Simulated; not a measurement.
# Calculations on HfH4O3ClF

### Relaxation

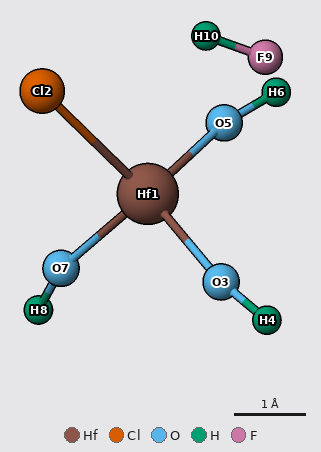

This is the input geometry for a relaxation of HfH$_{4}$O$_{3}$ClF. Style: ball-and-stick. Shown from a free direction.

The run was meant to prepare an end point of a later path (reaction) calculation, from a guessed geometry; whether the relaxed structure still is that end point isn't judged here.

Method: RKS PBE/def2-SVP.

The input:
```yaml
crystal:
  periodic: [false, false, false]
  atoms:
    - { symbol: Hf, position_ang: [-0.158754, -0.28578, 0.197625] }
    - { symbol: Cl, position_ang: [-0.014585, -0.075776, 2.682159] }
    - { symbol: O, position_ang: [1.557286, -0.531725, -0.638563] }
    - { symbol: H, position_ang: [2.39023, -0.512084, -1.125769] }
    - { symbol: O, position_ang: [-1.191496, 1.122318, -0.617264] }
    - { symbol: H, position_ang: [-1.467506, 1.90639, -1.109442] }
    - { symbol: O, position_ang: [-1.142884, -1.915304, -0.072338] }
    - { symbol: H, position_ang: [-1.65362, -2.596317, -0.524501] }
    - { symbol: F, position_ang: [1.413102, 2.32766, 1.078514] }
    - { symbol: H, position_ang: [1.244726, 2.031617, 1.947478] }
basis:
  gaussian: { orbitals: def2-SVP }
hamiltonian:
  xc: pbe
relax:
  f_tol: 0.03
  max_steps: 50
output:
  orbitals: {}
```

Launched with:
```bash
dft run input.yaml --threads 4 --pin off --max-ram 5120MiB --backend cpu --events-out ev --progress --plain --runs-dir out
```

Question: Where does the relaxation end?

Answer: The atom that moves furthest after the best rigid fit is H10 (0.58 Å). Largest moves by element: H 0.58 Å, F 0.51 Å, O 0.36 Å, Hf 0.33 Å, Cl 0.12 Å. Among the contacts that change: Hf1–F9 3.174 → 2.401 Å, Hf1–H10 3.225 → 2.539 Å, Cl2–H10 2.563 → 1.939 Å, F9–H10 0.933 → 0.985 Å. New bonds form, among them: Hf1–F9 (3.17 → 2.40 Å). Bond angles that change, for instance: Hf1–O3–H4 170.5° → 144.7°, Hf1–O5–H6 164.1° → 154.8°, Cl2–Hf1–O7 103.9° → 97.2°. After 11 accepted moves (13 points after the start) the energy has fallen by 25.6 kJ/mol. The largest force component goes from 0.74 to 0.027 eV/Å. The line search rejected the trial steps at points 4, 9 of the run, counted from 0.

History of the run:

```
step  E − E(0), kJ/mol  largest force component, eV/Å      note
   0              0.00                         0.7382          
   1             -9.80                         0.7014          
   2            -15.88                         0.4813          
   3            -22.07                         0.1579          
   4            -21.85                         0.4058  rejected
   5            -23.53                         0.0557          
   6            -23.76                         0.1093          
   7            -23.98                         0.0995          
   8            -24.90                         0.1056          
   9            -24.75                         0.3633  rejected
  10            -25.07                         0.0531          
  11            -25.39                         0.0877          
  12            -25.45                         0.0808          
  13            -25.56                         0.0266
```

The structure at the end:

```xyz
10

Hf    0.0214   -0.0112    0.2076
Cl    0.0883   -0.0291    2.7173
O     1.7040   -0.2516   -0.7310
H     2.2164   -0.8491   -1.2944
O    -1.1842    1.2303   -0.6608
H    -1.4230    1.9181   -1.2961
O    -0.8575   -1.7097   -0.0240
H    -1.5528   -2.3601   -0.1848
F     1.0676    1.9585    1.0964
H     0.8963    1.5748    1.9876
```

The end point in the same view:

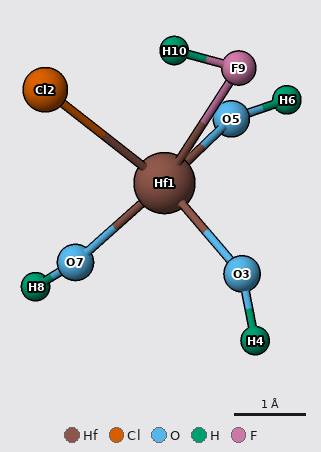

Limits of the set-up: the start holds two separate molecules, 2.6 Å apart at their closest, whose relative position is a soft coordinate and is computed without a dispersion correction.

### Relaxation

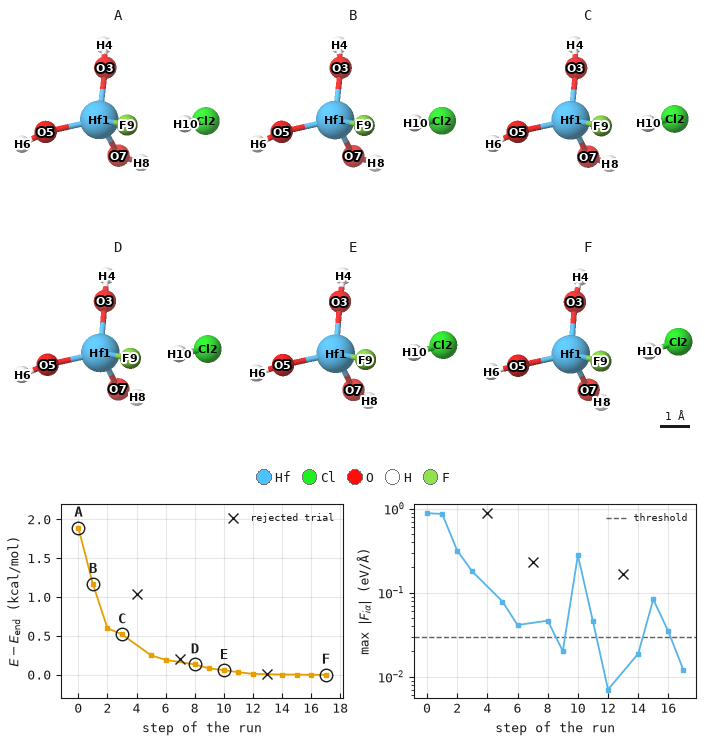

Frames of a relaxation of HfH4O3ClF, marked on the history of the run. The picture is a ball-and-stick view, seen face on.

The run was meant to prepare an end point of a later path (reaction) calculation, from a guessed geometry; whether the relaxed structure still is that end point isn't judged here.

Computed with RKS PBE/def2-SVP.

The input:
```yaml
crystal:
  periodic: [false, false, false]
  atoms:
    - { symbol: Hf, position_ang: [-0.037708, 0.508008, -0.267795] }
    - { symbol: Cl, position_ang: [0.953695, -0.759674, 3.086931] }
    - { symbol: O, position_ang: [1.661488, -0.230813, -0.827894] }
    - { symbol: H, position_ang: [2.314461, -0.7775, -1.283829] }
    - { symbol: O, position_ang: [-0.914616, 1.431893, -1.734265] }
    - { symbol: H, position_ang: [-1.589993, 1.491129, -2.423912] }
    - { symbol: O, position_ang: [-1.228994, -0.903201, 0.332351] }
    - { symbol: H, position_ang: [-1.316747, -1.635487, 0.962617] }
    - { symbol: F, position_ang: [0.312487, 1.804363, 1.177413] }
    - { symbol: H, position_ang: [0.822427, 0.542281, 2.796284] }
basis:
  gaussian: { orbitals: def2-SVP }
hamiltonian:
  xc: pbe
relax:
  f_tol: 0.03
  max_steps: 50
```

Run as
```bash
dft run input.yaml --threads 4 --pin off --max-ram 5120MiB --backend cpu --events-out ev --progress --plain --runs-dir out
```

Question: Describe the path.

Answer: Over 14 accepted moves (17 points after the start) the energy falls by 1.89 kcal/mol. The largest force component goes from 0.88 to 0.012 eV/Å. The line search rejected the trial steps at points 4, 7, 13 of the run, counted from 0. The forces were under the threshold at step 9 (counted from 0), but the run went on from there. Cl2 moves most after the best rigid fit: 0.59 Å. By element the largest moves are Cl 0.59 Å, H 0.55 Å, F 0.26 Å, Hf 0.15 Å, O 0.15 Å. Some distances before and after: Hf1–H10 3.183 → 3.007 Å, Cl2–H10 1.340 → 1.319 Å, Hf1–O3 1.936 → 1.928 Å, O7–H8 0.970 → 0.965 Å. Among the angles between lasting bonds that change: Hf1–O7–H8 143.6° → 166.0°, Hf1–O5–H6 152.0° → 164.2°, Hf1–O3–H4 161.1° → 171.0°. From step 0 to 1: H10 moves most (0.19 Å), energy −0.72 kcal/mol. From step 1 to 3: Cl2 moves most (0.14 Å), energy −0.65 kcal/mol. From step 3 to 8: Cl2 moves most (0.17 Å), energy −0.39 kcal/mol. From step 8 to 10: H8 moves most (0.19 Å), energy −0.07 kcal/mol. From step 10 to 17: Cl2 moves most (0.12 Å), energy −0.06 kcal/mol.

### Path

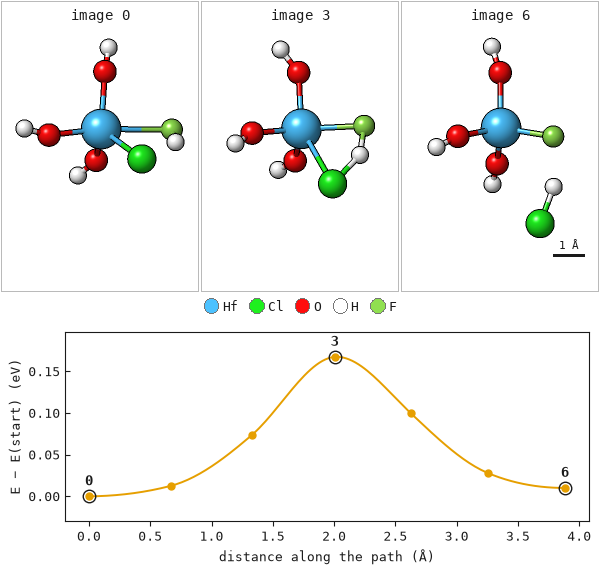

NEB run on HfH4O3ClF. Images are numbered from 0 (start) to 6 (end). A ball-and-stick model, seen face on.

Computed with an electronic-structure code, RKS PBE/def2-SVP. Set-up: 5 movable images; climbing image; force threshold 0.03 eV/Å; iteration limit 60; starting path through a guess of the saddle point.

Read off the barrier and say what moves.

Answer. Forward barrier 0.167 eV, backward barrier 0.157 eV, with image 3 at the top; the reaction energy is +0.010 eV. Breaking: F–H (0.99 → 1.77 Å), Cl–Hf (2.51 → 3.82 Å). Forming: Cl–H (1.94 → 1.32 Å). The band is converged. At the top, the vibrational analysis gives one imaginary mode (142i cm⁻¹), as a transition state must have.

Cost: 3 min on 4 threads of Arm Neoverse V1, on a shared host, peak memory 0.19 GiB.
